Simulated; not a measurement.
MnO: single-point calculation

- system: MnO (P6₃/mmc, 8 atoms in the cell)
- method: DFT PBE, scalar-relativistic, plane waves, PAW, spin-polarised

The structure was built on a prototype by a generator; it need not be a known phase. It belongs to a series of runs on one base structure; here: antiferromagnetic, doubled cell, propagation vector (0, 1/2, 0). Figures and captions count atoms from 1; the log counts them from 0 in places.

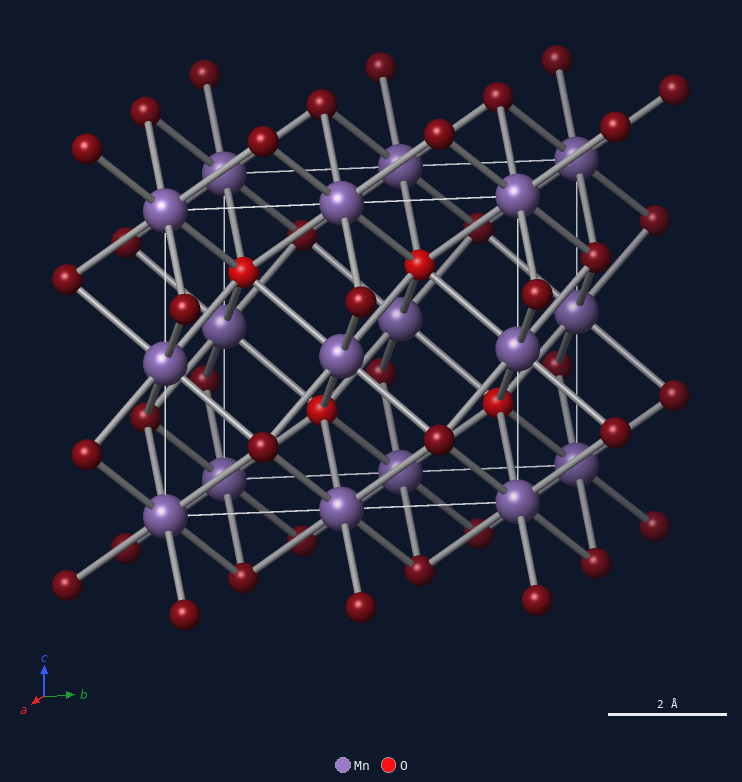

Figure 1. The structure as given in the input (ball-and-stick view of the cell of the calculation, seen slightly off an axis; neighbours outside the cell are drawn fainter). An atom can appear more than once, as a periodic image. Near neighbours in the periodic cell (some may lie outside the picture): Mn has 6 O at 2.21 Å; O has 6 Mn at 2.21 Å.

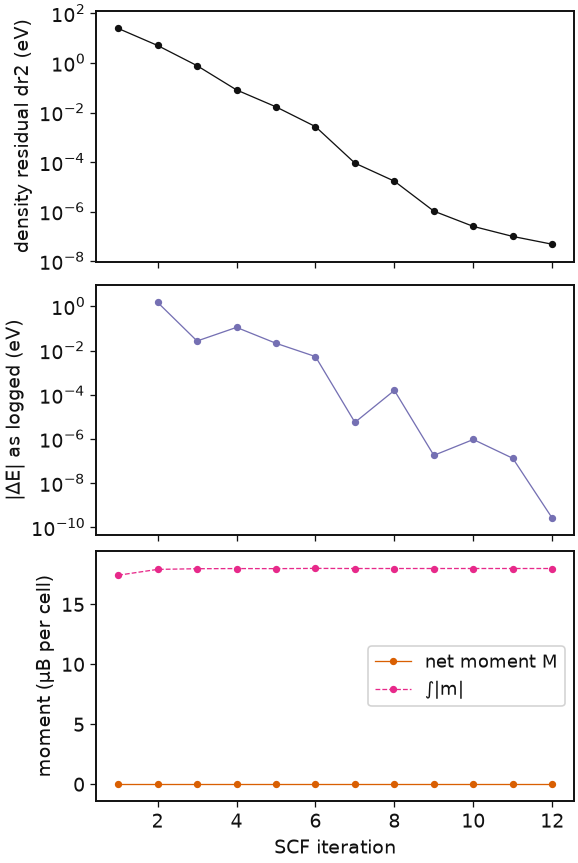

Figure 2. Convergence of the self-consistent field: density residual dr2, size of the energy change and magnetic moment against the SCF iteration. The residual falls at every step. The net moment stays at 0.0 μB per cell.

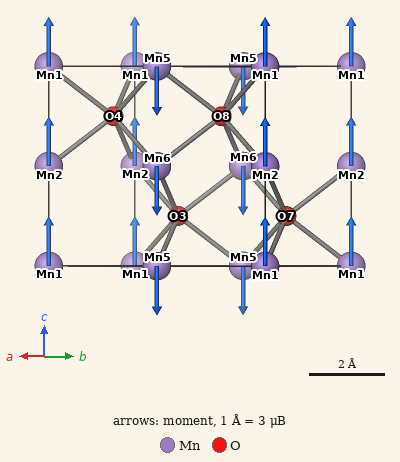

Figure 3. Magnetic moments of the sites as blue arrows (ball-and-stick view of the cell of the calculation, seen at an oblique angle; atoms are numbered from 1 in the order of the input); small moments hardly show. The run is collinear, so the axis drawn is arbitrary. Site moments: Mn5, Mn6 (−3.98 μB); Mn1, Mn2 (3.98 μB); O3, O8 (−0.07 μB); O4, O7 (0.07 μB). They are counted near the atoms and needn't add up to the moment of the cell.

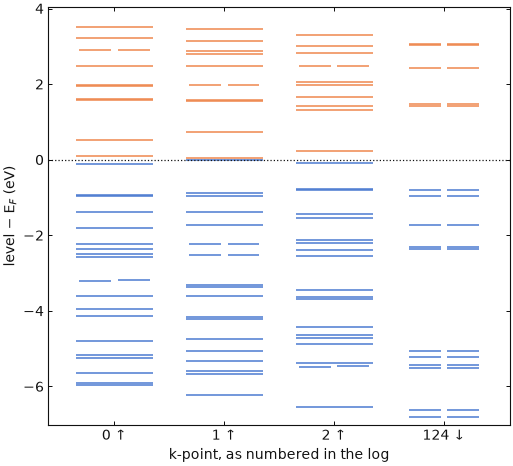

Figure 4. Kohn–Sham levels near the Fermi level (dotted) at the few k-points that the log prints; levels within 0.02 eV of each other stand side by side. The system is metallic on the full mesh.

The input and output of the run follow.

### The input
```yaml
crystal:
  lattice:
    - [3.0593799579, 0.0, 0.0]
    - [-3.059379958, 5.2990015268, 0.0]
    - [0.0, 0.0, 5.3427616711]
  atoms:
    - { symbol: Mn, position: [0.0, 0.0, 0.0], spin: 5.0 }
    - { symbol: Mn, position: [0.0, 0.0, 0.5], spin: 5.0 }
    - { symbol: O, position: [0.3333333333, 0.3333333333, 0.25] }
    - { symbol: O, position: [0.6666666667, 0.1666666667, 0.75] }
    - { symbol: Mn, position: [0.0, 0.5, 0.0], spin: -5.0 }
    - { symbol: Mn, position: [0.0, 0.5, 0.5], spin: -5.0 }
    - { symbol: O, position: [0.3333333333, 0.8333333333, 0.25] }
    - { symbol: O, position: [0.6666666667, 0.6666666667, 0.75] }
basis:
  ecutwfc: 420
  ecutrho_ratio: 4
kpoints:
  mp_grid: { grid: [12, 6, 8] }
hamiltonian:
  xc: pbe
scf:
  occupations: { method: gaussian, width: 0.05 }
output:
  forces: true
  stress: true
  eigenvalues: true
  populations: true
magnetization:
  spin_polarized: true
```

Command:
```bash
dft run input.yaml --threads 2 --pin off --max-ram 2662MiB --backend cpu --events-out ev --progress --plain --runs-dir out
```

### Log
```
Engine: dft, aarch64-unknown-linux-gnu
Pseudopotentials: kind: paw
Pseudopotential: Mn, paw, valence charge 15, recommended cutoff 420 eV (normal), Mn.paw
Pseudopotential: O, paw, valence charge 6, recommended cutoff 420 eV (normal), O.paw
Functional definition: PBE
  parameter kappa = 0.804
  parameter beta = 0.06672455060314922
  exchange = pbe_x(kappa = kappa, mu = beta*pi^2/3)
  correlation = pbe_c(beta = beta)
Crystal: 8 atoms, lattice volume = 86.615 Å³
Basis set: ecut = 420 eV, 1683 PW (Γ), exchange–correlation on 48×90×72 points (8 copies of the dense FFT grid, shifted against one another)
Bands: 63, of which v1, the nominal top of the filled ones, is band 42 counted from 1 (41 counted from 0)
Symmetry: 8 space group operations
Space group: Pmma (ITA 51), of the structure as read, at distance tolerance 4.4e-5 Å
Magnetic group: BNS 51.301 (UNI 399), of the structure as read, at distance tolerance 4.4e-5 Å
k-points: 125 of 576
Non-local potential: Mn, projectors of the file, l = 0: 3, l = 1: 2, l = 2: 3, l = 3: 1
Non-local potential: O, projectors of the file, l = 0: 2, l = 1: 2, l = 2: 1
PAW form: soft (Blöchl's): semilocal exchange-correlation on the pseudo side does not see the compensation charge
PAW one-centre angular grid: Mn, 590 points (default); XC on 64 Gauss nodes
PAW one-centre angular grid: O, 110 points (default); XC on 64 Gauss nodes
Initial density: superposition of atomic densities (chi_scale 0.1, normalization cell, long waves kept (reshape's long-wave potential 0.00 eV rms))
Starting moments: Σ|m| = 20 μB on 4 of 8 sites
Starting magnetic order: antiferromagnet; a translation exchanges its spin sublattices: spin-degenerate at every k-point
Initial wavefunctions: pseudopotential atomic-orbital guess
Functional: x = pbe(κ = 0.804, μ = 0.2195149727645171), c = pbe(β = 0.06672455060314922)
the translation (0, 0.5, 0) carries every atom to within crystal.symmetry.tolerance of an atom of its element with the starting moment reversed, but both spin channels are solved: the dense FFT box has an odd point count along it
SCF iter   1: F=—  HF=-17865.991041 eV  |F-HF|=—  |Δ(HF+E_count)|=         —  Δρ=9.41e-2 (↑9.41e-2 ↓9.41e-2)  dr2=2.49e1  dr2_m=3.01e-1  M=0.000 μB ∫|m|=17.432 μB  β_m=0.30  ethr=3.10e-3  ⟨swp⟩=4.8  Hψ=52290  notcnv=0  defer=313
Mixer restart at iter 1: flushing history
preconditioner: auto → Kerker (q_TF=auto, 2.714 Å⁻¹)  [metal: Δε(μ)=0.039 eV  Ē_g=11.108 eV  σ=0.050 eV  W_gap=0.41  n_scr=38 (ndim 8)  ℏωp=28.8 eV  f_vac=0.000  D(μ)=1.17/eV (n_scr^D=4)]
spin=Collinear: Kerker preconditioning applied to the charge; magnetization (m = ρ↑ − ρ↓) channel mixes plain (no charge-response kernel on spin).
SCF iter   2: F=—  HF=-17864.474420 eV  |F-HF|=—  |Δ(HF+E_count)|=    1.52e0  Δρ=4.05e-2 (↑4.05e-2 ↓4.05e-2)  dr2=5.10e0  dr2_m=9.41e-2  M=-0.000 μB ∫|m|=17.919 μB  β_m=0.40  ethr=3.10e-3  ⟨swp⟩=3.0  Hψ=31357  notcnv=0  defer=3506
SCF iter   3: F=—  HF=-17864.501476 eV  |F-HF|=—  |Δ(HF+E_count)|=   2.71e-2  Δρ=1.68e-2 (↑1.68e-2 ↓1.68e-2)  dr2=7.81e-1  dr2_m=6.53e-2  M=-0.000 μB ∫|m|=17.975 μB  β_m=0.68  ethr=3.10e-3  ⟨swp⟩=2.3  Hψ=21828  notcnv=0  defer=3576
SCF iter   4: F=—  HF=-17864.389122 eV  |F-HF|=—  |Δ(HF+E_count)|=   1.12e-1  Δρ=6.04e-3 (↑6.03e-3 ↓6.04e-3)  dr2=8.20e-2  dr2_m=1.48e-3  M=0.000 μB ∫|m|=17.988 μB  β_m=0.71  ethr=9.29e-4  ⟨swp⟩=2.7  Hψ=23177  notcnv=0  defer=3644
SCF iter   5: F=—  HF=-17864.410523 eV  |F-HF|=—  |Δ(HF+E_count)|=   2.14e-2  Δρ=2.76e-3 (↑2.76e-3 ↓2.75e-3)  dr2=1.70e-2  dr2_m=2.10e-4  M=-0.000 μB ∫|m|=17.981 μB  β_m=0.86  ethr=9.77e-5  ⟨swp⟩=2.4  Hψ=22028  notcnv=0  defer=3648
SCF iter   6: F=—  HF=-17864.415879 eV  |F-HF|=—  |Δ(HF+E_count)|=   5.36e-3  Δρ=1.12e-3 (↑1.12e-3 ↓1.09e-3)  dr2=2.71e-3  dr2_m=2.62e-4  M=0.000 μB ∫|m|=18.002 μB  β_m=0.91  ethr=2.02e-5  ⟨swp⟩=2.2  Hψ=25410  notcnv=0  defer=3648
SCF iter   7: F=—  HF=-17864.415873 eV  |F-HF|=—  |Δ(HF+E_count)|=   5.66e-6  Δρ=2.23e-4 (↑2.23e-4 ↓1.88e-4)  dr2=9.10e-5  dr2_m=5.58e-6  M=0.000 μB ∫|m|=17.992 μB  β_m=0.96  ethr=3.22e-6  ⟨swp⟩=2.0  Hψ=24713  notcnv=0  defer=3648
SCF iter   8: F=—  HF=-17864.416031 eV  |F-HF|=—  |Δ(HF+E_count)|=   1.58e-4  Δρ=9.32e-5 (↑7.84e-5 ↓9.32e-5)  dr2=1.70e-5  dr2_m=9.04e-7  M=0.000 μB ∫|m|=17.993 μB  β_m=0.82  ethr=1.08e-7  ⟨swp⟩=2.0  Hψ=22583  notcnv=0  defer=3648
SCF iter   9: F=—  HF=-17864.416031 eV  |F-HF|=—  |Δ(HF+E_count)|=   1.82e-7  Δρ=2.77e-5 (↑2.77e-5 ↓2.43e-5)  dr2=1.05e-6  dr2_m=1.41e-7  M=-0.000 μB ∫|m|=17.993 μB  β_m=0.81  ethr=2.02e-8  ⟨swp⟩=2.0  Hψ=24146  notcnv=0  defer=3648
SCF iter  10: F=—  HF=-17864.416032 eV  |F-HF|=—  |Δ(HF+E_count)|=   9.50e-7  Δρ=8.87e-6 (↑7.13e-6 ↓8.87e-6)  dr2=2.54e-7  dr2_m=4.76e-9  M=-0.000 μB ∫|m|=17.993 μB  β_m=0.91  ethr=1.25e-9  ⟨swp⟩=2.0  Hψ=22156  notcnv=0  defer=3648
SCF iter  11: F=—  HF=-17864.416032 eV  |F-HF|=—  |Δ(HF+E_count)|=   1.34e-7  Δρ=6.28e-6 (↑6.28e-6 ↓5.86e-6)  dr2=1.00e-7  dr2_m=2.07e-9  M=-0.000 μB ∫|m|=17.993 μB  β_m=0.83  ethr=1.19e-10  ⟨swp⟩=8.9  Hψ=83009  notcnv=0
SCF iter  12: F=-17864.416032 eV  HF=-17864.416032 eV  |F-HF|=4.04e-8  |Δ(HF+E_count)|=  2.62e-10  Δρ=3.92e-6 (↑3.92e-6 ↓3.82e-6)  dr2=4.84e-8  dr2_m=1.14e-9  M=0.000 μB ∫|m|=17.993 μB  ethr=1.19e-10  ⟨swp⟩=3.0  Hψ=36215  notcnv=0
SCF 1 converged in 12 iterations: F = -17864.416032 eV  dr2 = 4.84e-8
  greatest PAW one-centre occupation: 1.004 electrons in one spin orbital (limit 2), on the Mn atom at site 1 (counted from 0), in its partial waves of l = 1
WARN: an SCF from antiferromagnetic starting moments (5.00, -5.00, 0.00, 0.00, 5.00, -5.00, 0.00, 0.00 Bohr magnetons, atom by atom) was not made, by what the run has read of turns of its moments that order reads lower: the deck asks for what bars it, or types moments that do (magnetization.spin_polarized, in the input reference, names some of the keys), or the run goes by scf.lower_state_search: light, the default, which as a rule tries one only behind a close that has lost an order of both signs, or on which an open d or half-filled 4f shell of a PAW file has lost a moment that was set nearer to Hund's than to what is left; or, under a Hubbard U, one that names an f shell that the input leaves bare beside given moments, or a larger moment for a shell of low spin that is given one. standard, with a start from the atoms, tries one behind each close (in a relaxation, ahead of its steps or at their end). To set out from that order, type those moments (crystal.atoms[].spin; where shells were raised to Hund's moment, beside crystal.symmetry.detect: false) under scf.lower_state_search: light. The bands of the close that named these starting moments, or of the one ahead of a search that led to it (under cold or Methfessel-Paxton smearing those of the Gaussian ahead of it) read a cost of -424.80 meV for the turn to them, carried on from a small turn (-424.80 by the pairs of d shells alone)
SCF converged after 12 iterations
Magnetization: 0.0000 μB (42.0000 up, 42.0000 down)
Absolute magnetization: 17.9944 μB (∫|ρ↑−ρ↓|, with the PAW one-centre terms)
Spin contamination: 9.2523 ħ² per cell (⟨S²⟩ above its minimum at these occupations)
Per-site moments (μB) at R_I (Å): [(3.9821815096804283, 0.9134806803650297), (3.9821815096804283, 0.9134806803650297), (-0.07314675437853214, 0.9134806803650297), (0.07314052075364329, 0.9134806803650297), (-3.9821831297491603, 0.9134806803650297), (-3.9821831297491603, 0.9134806803650297), (0.07314052075364304, 0.9134806803650299), (-0.0731467543785326, 0.9134806803650297)]
Free energy (F): -17864.416032 eV
Harris-Foulkes:  -17864.416032 eV  (|F-HF|=4.04e-8)
Internal energy: -17864.415056 eV  (E = F + TS)
E sigma→0 (E₀):  -17864.415544 eV
Entropy (-TS):   -0.000976 eV (-0.122 meV/atom)
Fermi energy:    13.337718 eV
--- Per-component energies (eV) ---
  E_band       = -979.828646
  E_kinetic    = 1899.007636
  E_local      = -8978.779510  (includes V_loc(G=0)·N_el)
  E_nonlocal   = 1208.758898
  E_hartree    = 3609.557186
  E_xc         = -739.370822
  E_vxc        = -944.592409  (∫ρ·V_xc dr)
  E_paw        = -5862.634746  (= ΣΔE_a)
  E_vpaw       = -1383.345544  (= ΣTr[D̂ρ^β])
  E_aug_tail   = 0.009650  (compensation charges beyond the density's cutoff)
  E_ewald      = -9000.963346
  E_smearing   = -0.000976  (= −TS)
  E_closure    = -0.000000  (closes the sum)
  Σ components = -17864.416032   (vs F -17864.416032, Δ=0.00e0)
--- Forces (eV/Å), atoms counted from 1 ---
  atom   1  Mn    -0.00000000     0.00000000     0.00000000
  atom   2  Mn     0.00000000     0.00000000     0.00000000
  atom   3  O     -0.00000000     0.02748462     0.00000000
  atom   4  O      0.00000000    -0.02761733     0.00000000
  atom   5  Mn     0.00000000     0.00000000     0.00000000
  atom   6  Mn     0.00000000     0.00000000     0.00000000
  atom   7  O     -0.00000000     0.02761733     0.00000000
  atom   8  O      0.00000000    -0.02748462     0.00000000
  max |Σ_I F_I| component: 1.26e-29 eV/Å
--- Stress (GPa, compression-positive) ---
        0.522432       0.000000       0.000000
        0.000000      -2.896592       0.000000
        0.000000       0.000000       9.040022
  P = ⅓ Tr σ = 2.2220 GPa (22.220 kbar)
--- Band table (eV; the first three rows and the last of 250) ---
  k-point 0 ↑: bands = ["-68.0534", "-68.0330", "-63.3585", "-63.3356", "-36.9049", "-36.8563", "-36.8382", "-36.7910", "-36.7723", "-36.7096", "-32.3330", "-32.2404", "-32.2144", "-32.1925", "-32.1699", "-32.1105", "-6.5494", "-5.6792", "-5.5868", "-5.4770", "5.5646", "5.7994", "7.3814", "7.4274", "7.6949", "8.0838", "8.1706", "8.5511", "9.1881", "9.3758", "9.7213", "10.1372", "10.1468", "10.7566", "10.8288", "10.9718", "11.0943", "11.5351", "11.9430", "12.3763", "12.4121", "13.2195", "13.4219", "13.8464", "14.9074", "14.9505", "15.2885", "15.3137", "15.8196", "16.2350", "16.2459", "16.5486", "16.8462", "17.9515", "18.4350", "21.0117", "21.3296", "21.8311", "22.5872", "23.5056", "24.5873", "26.3638", "27.1006"]
  k-point 1 ↑: bands = ["-68.0526", "-68.0338", "-63.3577", "-63.3365", "-36.8979", "-36.8552", "-36.8390", "-36.7903", "-36.7731", "-36.7170", "-32.3247", "-32.2394", "-32.2154", "-32.1917", "-32.1707", "-32.1191", "-6.5190", "-5.7137", "-5.5829", "-5.4836", "5.6710", "5.8297", "7.1034", "7.6654", "7.7380", "8.0214", "8.2779", "8.5863", "9.1126", "9.1766", "9.7211", "9.9640", "10.0118", "10.8183", "10.8260", "11.0960", "11.1065", "11.6197", "11.9579", "12.3826", "12.4558", "13.3217", "13.3778", "14.0670", "14.8972", "14.9287", "15.3100", "15.3263", "15.8096", "16.1227", "16.2179", "16.4872", "16.7919", "17.8457", "18.4215", "20.9019", "21.1877", "22.0690", "22.4636", "23.8841", "24.6807", "26.4544", "27.1821"]
  k-point 2 ↑: bands = ["-68.0504", "-68.0360", "-63.3552", "-63.3390", "-36.8789", "-36.8512", "-36.8414", "-36.7882", "-36.7751", "-36.7378", "-32.3008", "-32.2365", "-32.2183", "-32.1892", "-32.1732", "-32.1434", "-6.4314", "-5.8138", "-5.5718", "-5.4985", "5.9190", "5.9796", "6.8013", "7.8529", "7.8651", "7.9646", "8.4518", "8.6111", "8.6904", "8.9070", "9.6514", "9.7050", "9.8949", "10.7954", "10.9355", "11.1398", "11.2187", "11.8018", "11.9026", "12.5338", "12.5665", "13.2410", "13.5555", "14.6552", "14.7520", "14.9939", "15.3092", "15.4039", "15.8073", "15.8154", "16.1518", "16.3571", "16.6390", "17.5315", "18.4336", "20.2157", "21.6336", "22.2546", "22.4301", "24.6074", "24.8979", "26.4021", "26.7040"]
  k-point 124 ↓: bands = ["-68.0402", "-68.0402", "-63.3431", "-63.3431", "-36.8453", "-36.8453", "-36.8266", "-36.8266", "-36.8005", "-36.8005", "-32.2368", "-32.2368", "-32.2245", "-32.2245", "-32.2128", "-32.2128", "-5.6109", "-5.6109", "-5.4843", "-5.4843", "6.5169", "6.5169", "6.7127", "6.7127", "7.8176", "7.8176", "7.9030", "7.9030", "8.1108", "8.1108", "8.2751", "8.2751", "10.9704", "10.9704", "11.0291", "11.0291", "11.6025", "11.6025", "12.3748", "12.3748", "12.5382", "12.5382", "14.7678", "14.7678", "14.8153", "14.8153", "15.7685", "15.7685", "16.3701", "16.3701", "16.4039", "16.4039", "19.5418", "19.5418", "19.8369", "19.8369", "22.4778", "22.4778", "22.9245", "22.9245", "23.5751", "23.5751", "23.7497"]
--- Löwdin populations: 8 sites ---
  site symbol       q [e]    m [muB]
     0     Mn     13.8790     4.4020
     1     Mn     13.8790     4.4020
     2      O      7.0056    -0.0912
     3      O      7.0057     0.0911
     4     Mn     13.8790    -4.4020
     5     Mn     13.8790    -4.4020
     6      O      7.0057     0.0911
     7      O      7.0056    -0.0912
  spilling = 0.005493 (of n_electrons = 84.000000)
```

### File populations.tsv
```
# site	symbol	l	j	q_up	q_dn
# orbitals = lowdin
# n_electrons = 84.000000
# spilling = 0.005493
0	Mn	0_3S	-	0.999571	0.999615
0	Mn	0_4S	-	0.240273	0.211999
0	Mn	1_3P	-	2.998463	2.997898
0	Mn	2_3D	-	4.902175	0.528970
1	Mn	0_3S	-	0.999571	0.999615
1	Mn	0_4S	-	0.240273	0.211999
1	Mn	1_3P	-	2.998463	2.997898
1	Mn	2_3D	-	4.902175	0.528970
2	O	0_2S	-	0.919708	0.934546
2	O	1_2P	-	2.537538	2.613852
3	O	0_2S	-	0.934547	0.919709
3	O	1_2P	-	2.613855	2.537553
4	Mn	0_3S	-	0.999615	0.999571
4	Mn	0_4S	-	0.212000	0.240275
4	Mn	1_3P	-	2.997898	2.998463
4	Mn	2_3D	-	0.529000	4.902190
5	Mn	0_3S	-	0.999615	0.999571
5	Mn	0_4S	-	0.212000	0.240275
5	Mn	1_3P	-	2.997898	2.998463
5	Mn	2_3D	-	0.529000	4.902190
6	O	0_2S	-	0.934547	0.919709
6	O	1_2P	-	2.613855	2.537553
7	O	0_2S	-	0.919708	0.934546
7	O	1_2P	-	2.537538	2.613852
```

### Key numbers

- outcome: converged
- space group (tolerance 0.01 Å): P6₃/mmc (194)
- electrons treated: 84
- free energy: −17864.4160 eV
- Fermi energy: 13.338 eV
- gap on the k-point mesh: none (metallic)
- net moment of the cell: 0.00 μB
- integrated absolute moment: 17.99 μB
- pressure: 2.22 GPa
- largest force (length of the vector): 0.028 eV/Å
- hardware: 2 threads of Arm Neoverse V2, 24 GiB of memory available, shared host
- wall time: 79 s (CPU time 2.6 min)
- peak memory: 1.1 GiB

### Notes

The electronic state found may not be the lowest one. Warnings of the run: another magnetic order may lie lower.
